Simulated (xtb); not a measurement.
## Geometry relaxation, with input and output: C$_{4}$H$_{8}$As (charge +1) (part 1 of 4)

- system: C$_{4}$H$_{8}$As, charge +1, SMILES CC#CC[AsH3+]
- method: GFN1-xTB (xtb 6.7.1)

The geometry comes from this level: GFN2-xTB.

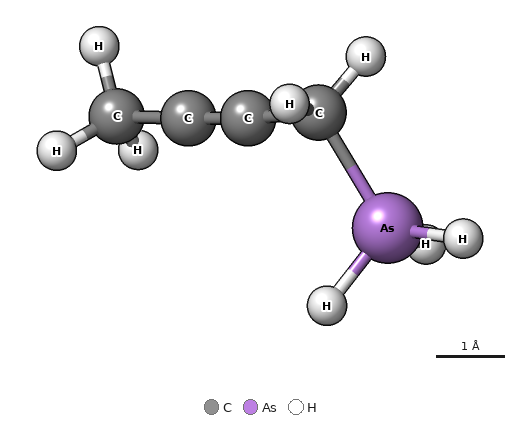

The structure as given in the input (ball-and-stick view, seen at a tilt). Bond lengths as drawn: As–C 1.98 Å, As–H 1.47 Å, C–C 1.20 to 1.45 Å and C–H 1.09 to 1.10 Å.

Input (struc.xyz):
```
13
C4H8As
C     -2.67010000     0.64901000     0.57394000
C     -1.24689000     0.54511000     0.41542000
C     -0.05057000     0.48067000     0.29726000
C      1.39818000     0.47980000     0.19627000
As     1.93690000    -1.13560000    -0.81787000
H     -2.93860000     1.68822000     0.75936000
H     -2.99855000     0.04211000     1.41604000
H     -3.17494000     0.31076000    -0.32944000
H      1.76438000     1.36642000    -0.34236000
H      1.87090000     0.43745000     1.18881000
H      1.30478000    -1.15230000    -2.14324000
H      1.42900000    -2.35134000    -0.16813000
H      3.37553000    -1.36032000    -1.04604000
```

Machine: 1 thread of Intel Xeon (Sapphire Rapids), 256 GiB of memory available, shared host.

Command:
```bash
xtb struc.xyz --gfn1 -c 1 --ohess vtight | tee xtb.out
```

What the program printed:
```
* xtb version 6.7.1
   ID    Z sym.   atoms
    1    6 C      1-4
    2   33 As     5
    3    1 H      6-13

           -------------------------------------------------
          |                Calculation Setup                |
           -------------------------------------------------

          program call               : xtb struc.xyz --gfn1 -c 1 --ohess vtight
          coordinate file            : struc.xyz
          omp threads                :                     1

########################################################################
[WARNING] Please study the warnings concerning your input carefully
-1- prog_main_parseArguments: The use of '--gfn1' is discouraged, please use '--gfn 1' next time
########################################################################

           -------------------------------------------------
          |                 G F N 1 - x T B                 |
           -------------------------------------------------

      * Hamiltonian:
        H0-scaling (s, p, d)           1.850000    2.250000    2.000000
        zeta-weighting                 0.000000
      * Dispersion:
        s8                             2.400000
        a1                             0.630000
        a2                             5.000000
        s9                             0.000000
      * Repulsion:
        kExp                           1.500000
        rExp                           1.000000
      * Coulomb:
        alpha                          2.000000
        third order                    atomic
        anisotropic                    false
      * Halogen bond correction:
        rad-scale                      1.300000
        damping                        0.440000

          ...................................................
          :                      SETUP                      :
          :.................................................:
          :  # basis functions                  42          :
          :  # atomic orbitals                  41          :
          :  # shells                           27          :
          :  # electrons                        28          :
          :  # halogen bonds                     0          :
          :  max. iterations                   250          :
          :  Hamiltonian                  GFN1-xTB          :
          :  restarted?                      false          :
          :  GBSA solvation                  false          :
          :  PC potential                    false          :
          :  electronic temp.          300.0000000     K    :
          :  accuracy                    1.0000000          :
          :  -> integral cutoff          0.2500000E+02      :
          :  -> integral neglect         0.1000000E-07      :
          :  -> SCF convergence          0.1000000E-05 Eh   :
          :  -> wf. convergence          0.2000000E-04 e    :
          :  Broyden damping             0.4000000          :
          :  net charge                          1          :
          :  unpaired electrons                  0          :
          ...................................................

 iter      E             dE          RMSdq      gap      omega  full diag
   1    -14.8265415 -0.148265E+02  0.751E+00    4.79       0.0  T
   2    -14.8343048 -0.776334E-02  0.460E+00    4.79       1.0  T
   3    -14.7055505  0.128754E+00  0.192E+00    3.23       1.0  T
   4    -14.8267181 -0.121168E+00  0.687E-01    4.69       1.0  T
   5    -14.8404418 -0.137238E-01  0.159E-01    4.43       1.0  T
   6    -14.8409305 -0.488708E-03  0.326E-02    4.41       1.0  T
   7    -14.8409443 -0.137972E-04  0.779E-03    4.40       3.6  T
   8    -14.8409447 -0.366090E-06  0.284E-03    4.41       9.8  T
   9    -14.8409447 -0.478816E-07  0.986E-04    4.41      28.1  T
  10    -14.8409447 -0.134484E-07  0.142E-04    4.41     194.9  T
  11    -14.8409447 -0.347615E-09  0.516E-05    4.41     537.8  T

   *** convergence criteria satisfied after 11 iterations ***

         #    Occupation            Energy/Eh            Energy/eV
      -------------------------------------------------------------
         1        2.0000           -0.9929375             -27.0192
       ...           ...                  ...                  ...
         8        2.0000           -0.7212863             -19.6272
         9        2.0000           -0.7184154             -19.5491
        10        2.0000           -0.6765977             -18.4112
        11        2.0000           -0.6760469             -18.3962
        12        2.0000           -0.6738688             -18.3369
        13        2.0000           -0.6004700             -16.3396
        14        2.0000           -0.5986545             -16.2902 (HOMO)
        15                         -0.4367546             -11.8847 (LUMO)
        16                         -0.4256234             -11.5818
        17                         -0.4036944             -10.9851
        18                         -0.3548638              -9.6563
        19                         -0.3442545              -9.3676
       ...                                ...                  ...
        41                          1.2066988              32.8359
      -------------------------------------------------------------
                  HL-Gap            0.1618999 Eh            4.4055 eV
             Fermi-level           -0.5177045 Eh          -14.0875 eV

 SCC (total)                   0 d,  0 h,  0 min,  0.013 sec
 SCC setup                      ...        0 min,  0.000 sec (  0.991%)
 Dispersion                     ...        0 min,  0.000 sec (  0.423%)
 classical contributions        ...        0 min,  0.000 sec (  0.180%)
 integral evaluation            ...        0 min,  0.003 sec ( 24.024%)
 iterations                     ...        0 min,  0.004 sec ( 27.996%)
 molecular gradient             ...        0 min,  0.006 sec ( 45.188%)
 printout                       ...        0 min,  0.000 sec (  1.096%)

         :::::::::::::::::::::::::::::::::::::::::::::::::::::
         ::                     SUMMARY                     ::
         :::::::::::::::::::::::::::::::::::::::::::::::::::::
         :: total energy             -14.588555953470 Eh    ::
         :: gradient norm              0.017832148599 Eh/a0 ::
         :: HOMO-LUMO gap              4.405519667981 eV    ::
         ::.................................................::
         :: SCC energy               -14.840944745315 Eh    ::
         :: -> electrostatic           0.113651657927 Eh    ::
         :: repulsion energy           0.256756549388 Eh    ::
         :: dispersion energy         -0.004367757543 Eh    ::
         :: halogen bond corr.         0.000000000000 Eh    ::
         :: add. restraining           0.000000000000 Eh    ::
         :: total charge               1.000000000000 e     ::
         :::::::::::::::::::::::::::::::::::::::::::::::::::::

      -----------------------------------------------------------
     |                   =====================                   |
     |                        A N C O P T                        |
     |                   =====================                   |
     |               Approximate Normal Coordinate               |
     |                Rational Function Optimizer                |
      -----------------------------------------------------------
      -----------------------------------------------------------
     |                   =====================                   |
     |                        A N C O P T                        |
     |                   =====================                   |
     |               Approximate Normal Coordinate               |
     |                Rational Function Optimizer                |
      -----------------------------------------------------------

          ...................................................
          :                      SETUP                      :
          :.................................................:
          :   optimization level         verytight          :
          :   max. optcycles                   260          :
          :   ANC micro-cycles                  20          :
          :   degrees of freedom                33          :
          :.................................................:
          :   RF solver                   davidson          :
          :   write xtbopt.log                true          :
          :   linear?                        false          :
          :   energy convergence         0.1000000E-06 Eh   :
          :   grad. convergence          0.2000000E-03 Eh/α :
          :   maxmium RF displ.          1.0000000          :
          :   Hlow (freq-cutoff)         0.1000000E-01      :
          :   Hmax (freq-cutoff)         5.0000000          :
          :   S6 in model hess.         20.0000000          :
          ...................................................

generating ANC from exact Hessian ...
Using Lindh-Hessian (1995)
 Shifting diagonal of input Hessian by    9.4799095483143470E-003
 Lowest  eigenvalues of input Hessian
    0.000000    0.000000    0.000000    0.000000    0.000000    0.000000
    0.010000    0.010985    0.011449    0.012305    0.016371    0.018369
    0.020579    0.025464    0.028302    0.032666    0.037901    0.038010
 Highest eigenvalues
    0.910677    1.037308    1.119840    1.188711    1.256073    2.552974

........................................................................
.............................. CYCLE    1 ..............................
........................................................................

 iter      E             dE          RMSdq      gap      omega  full diag
   1    -14.8409447 -0.148409E+02  0.193E-06    4.41       0.0  T
   2    -14.8409447  0.119016E-12  0.291E-06    4.41    9538.6  T
   3    -14.8409447 -0.246914E-12  0.704E-07    4.41   39390.7  T
     SCC iter.                  ...        0 min,  0.001 sec
     gradient                   ...        0 min,  0.005 sec
 * total energy  :   -14.5885560 Eh     change       -0.9059598E-10 Eh
   gradient norm :     0.0178319 Eh/α   predicted     0.0000000E+00 (-100.00%)
   displ. norm   :     0.0993268 α      lambda       -0.1410011E-02
   maximum displ.:     0.0537404 α      in ANC's #13, #21, #20, ...

........................................................................
.............................. CYCLE    2 ..............................
........................................................................

 iter      E             dE          RMSdq      gap      omega  full diag
   1    -14.8428338 -0.148428E+02  0.420E-02    4.51       0.0  T
   2    -14.8428364 -0.261711E-05  0.249E-02    4.51       1.1  T
   3    -14.8428340  0.241289E-05  0.162E-02    4.51       1.7  T
   4    -14.8428353 -0.123713E-05  0.773E-03    4.52       3.6  T
   5    -14.8428375 -0.220788E-05  0.294E-03    4.51       9.4  T
   6    -14.8428377 -0.197081E-06  0.187E-04    4.51     148.0  T
   7    -14.8428377 -0.192086E-09  0.304E-05    4.51     912.2  T
     SCC iter.                  ...        0 min,  0.002 sec
     gradient                   ...        0 min,  0.005 sec
 * total energy  :   -14.5894553 Eh     change       -0.8993912E-03 Eh
   gradient norm :     0.0081452 Eh/α   predicted    -0.7119599E-03 ( -20.84%)
   displ. norm   :     0.0701298 α      lambda       -0.2968520E-03
   maximum displ.:     0.0487496 α      in ANC's #8, #21, #20, ...

........................................................................
.............................. CYCLE    3 ..............................
........................................................................

 iter      E             dE          RMSdq      gap      omega  full diag
   1    -14.8446603 -0.148447E+02  0.398E-02    4.60       0.0  T
   2    -14.8446510  0.929836E-05  0.336E-02    4.58       1.0  T
   3    -14.8446729 -0.218399E-04  0.160E-02    4.60       1.7  T
   4    -14.8446788 -0.589879E-05  0.600E-03    4.59       4.6  T
   5    -14.8446789 -0.135627E-06  0.185E-03    4.59      15.0  T
   6    -14.8446790 -0.385794E-07  0.783E-04    4.59      35.4  T
   7    -14.8446790 -0.140905E-07  0.444E-05    4.59     624.6  T
   8    -14.8446790 -0.635936E-11  0.493E-06    4.59    5625.2  T
     SCC iter.                  ...        0 min,  0.002 sec
     gradient                   ...        0 min,  0.005 sec
 * total energy  :   -14.5896020 Eh     change       -0.1466130E-03 Eh
   gradient norm :     0.0038370 Eh/α   predicted    -0.1491570E-03 (   1.74%)
   displ. norm   :     0.0183316 α      lambda       -0.2419897E-04
   maximum displ.:     0.0132817 α      in ANC's #3, #12, #7, ...

........................................................................
.............................. CYCLE    4 ..............................
........................................................................

 iter      E             dE          RMSdq      gap      omega  full diag
   1    -14.8445184 -0.148445E+02  0.837E-03    4.62       0.0  T
   2    -14.8445181  0.261794E-06  0.415E-03    4.61       6.7  T
   3    -14.8445180  0.145995E-06  0.587E-03    4.62       4.7  T
   4    -14.8445187 -0.759375E-06  0.820E-04    4.61      33.8  T
   5    -14.8445187 -0.318834E-08  0.325E-04    4.61      85.4  T
   6    -14.8445187 -0.971388E-09  0.309E-05    4.61     896.6  T
   7    -14.8445187 -0.624034E-11  0.491E-06    4.61    5648.4  T
     SCC iter.                  ...        0 min,  0.002 sec
     gradient                   ...        0 min,  0.005 sec
 * total energy  :   -14.5896186 Eh     change       -0.1664999E-04 Eh
   gradient norm :     0.0017802 Eh/α   predicted    -0.1210299E-04 ( -27.31%)
   displ. norm   :     0.0371015 α      lambda       -0.1276047E-04
   maximum displ.:     0.0343715 α      in ANC's #3, #8, #27, ...

........................................................................
.............................. CYCLE    5 ..............................
........................................................................

 iter      E             dE          RMSdq      gap      omega  full diag
   1    -14.8441176 -0.148441E+02  0.115E-02    4.64       0.0  T
   2    -14.8441169  0.713849E-06  0.607E-03    4.63       4.6  T
   3    -14.8441170 -0.897504E-07  0.812E-03    4.64       3.4  T
   4    -14.8441183 -0.136776E-05  0.843E-04    4.64      32.9  T
   5    -14.8441184 -0.534486E-08  0.274E-04    4.64     101.3  T
   6    -14.8441184 -0.334385E-09  0.419E-05    4.64     662.1  T
   7    -14.8441184 -0.330616E-10  0.479E-06    4.64    5788.2  T
     SCC iter.                  ...        0 min,  0.002 sec
     gradient                   ...        0 min,  0.005 sec
 * total energy  :   -14.5896240 Eh     change       -0.5349266E-05 Eh
   gradient norm :     0.0015370 Eh/α   predicted    -0.6383969E-05 (  19.34%)
   displ. norm   :     0.0096338 α      lambda       -0.3672189E-05
   maximum displ.:     0.0069450 α      in ANC's #3, #11, #5, ...

........................................................................
.............................. CYCLE    6 ..............................
........................................................................

 iter      E             dE          RMSdq      gap      omega  full diag
   1    -14.8442419 -0.148442E+02  0.316E-03    4.63       0.0  T
   2    -14.8442419 -0.265347E-08  0.123E-03    4.63      22.6  T
   3    -14.8442418  0.664040E-07  0.203E-03    4.63      13.6  T
   4    -14.8442419 -0.100587E-06  0.388E-04    4.63      71.6  T
   5    -14.8442419 -0.116318E-08  0.105E-04    4.63     264.2  T
   6    -14.8442419 -0.691021E-10  0.298E-05    4.63     931.1  T
     SCC iter.                  ...        0 min,  0.002 sec
     gradient                   ...        0 min,  0.005 sec
 * total energy  :   -14.5896272 Eh     change       -0.3247818E-05 Eh
   gradient norm :     0.0005567 Eh/α   predicted    -0.1835058E-05 ( -43.50%)
   displ. norm   :     0.0140171 α      lambda       -0.1930845E-05
   maximum displ.:     0.0124989 α      in ANC's #3, #8, #11, ...
```

Timing: the xtb run behind this (13 atoms in its input) took 1 s of wall time on one thread of Intel Xeon Platinum 8488C (Sapphire Rapids). The machine was shared, so the time is rough.
